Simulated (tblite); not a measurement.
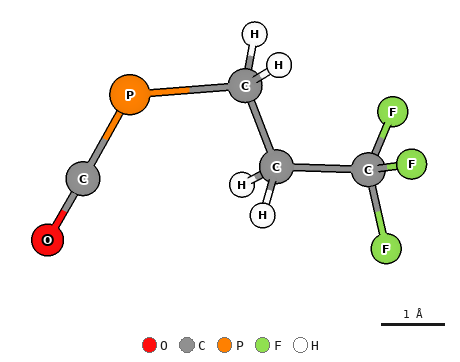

C4H4F3OP, before the relaxation. Style: ball-and-stick. Shown at a tilt.

All numbers below come from GFN2-xTB geometry optimisation, gas phase (tblite 0.8.0).

```xyz
13

O     3.4422    1.3110   -0.3196
C     2.8461    0.2634   -0.2414
P     2.0597   -1.1899   -0.1015
C     0.1926   -1.1504   -0.0501
C    -0.2457    0.2793    0.0696
C    -1.7262    0.4858    0.1211
F    -1.9529    1.8654    0.2130
F    -2.2305   -0.0812    1.2858
F    -2.3510    0.0461   -1.0074
H    -0.2346   -1.8197    0.7395
H    -0.1603   -1.5742   -1.0237
H     0.1734    0.6518    1.0379
H     0.1829    0.9132   -0.7409
```

Predict the outcome.

Answer. O1 moves most after the best rigid fit: 1.23 Å. Largest moves by element: O 1.23 Å, P 0.71 Å, F 0.68 Å, H 0.65 Å, C 0.47 Å. Some distances before and after: C6–F7 1.401 → 1.341 Å, C6–F8 1.390 → 1.341 Å, O1–C2 1.208 → 1.160 Å, C4–H10 1.120 → 1.093 Å. Among the angles between lasting bonds that change: C2–P3–C4 117.2° → 96.1°, P3–C4–H10 112.8° → 105.6°, F8–C6–F9 113.3° → 106.5°. Among other motions, groups turn about P3–C4 by about 60°. Over 105 geometry steps the energy falls by 76.2 kJ/mol.

History of the run:

| step | E − E(0), kJ/mol |
| --- | --- |
| 0 | 0.00 |
| 1 | -19.55 |
| 2 | -44.15 |
| 3 | -51.95 |
| 4 | -58.80 |
| 5 | -61.15 |
| 6 | -63.36 |
| 7 | -64.33 |
| 8 | -65.65 |
| 9 | -66.55 |
| 10 | -67.28 |
| 15 | -70.58 |
| 20 | -71.61 |
| 25 | -72.15 |
| 30 | -72.22 |
| 35 | -72.30 |
| 40 | -72.54 |
| 45 | -72.73 |
| 50 | -72.85 |
| 55 | -73.12 |
| 60 | -73.45 |
| 65 | -74.99 |
| 70 | -75.29 |
| 75 | -75.49 |
| 80 | -75.64 |
| 85 | -75.69 |
| 90 | -75.77 |
| 95 | -75.97 |
| 100 | -76.21 |
| 105 | -76.22 |

Final geometry:

```xyz
13

O     3.2834    0.6424   -1.3381
C     2.7503   -0.0510   -0.5756
P     2.1596   -1.0548    0.5858
C     0.3455   -0.9207    0.0623
C    -0.2546    0.4414    0.3974
C    -1.7370    0.4632    0.0708
F    -2.2959    1.6486    0.3533
F    -2.4256   -0.4596    0.7580
F    -1.9751    0.2272   -1.2279
H    -0.1786   -1.7028    0.6172
H     0.2517   -1.1366   -1.0029
H    -0.1481    0.6653    1.4609
H     0.2201    1.2380   -0.1790
```

After the run, drawn alike:

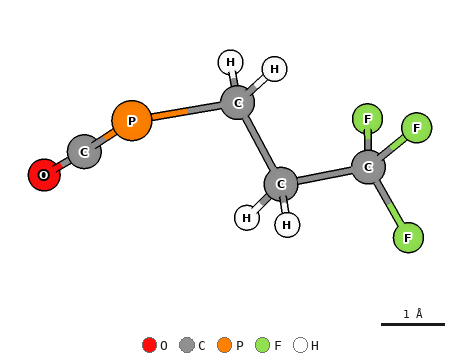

Cost: the GFN2-xTB geometry optimisation behind this (13 atoms in its input) needed 0.51 s on one thread of Arm Neoverse V2, with a peak memory of 0.18 GiB. The host was shared with other jobs.
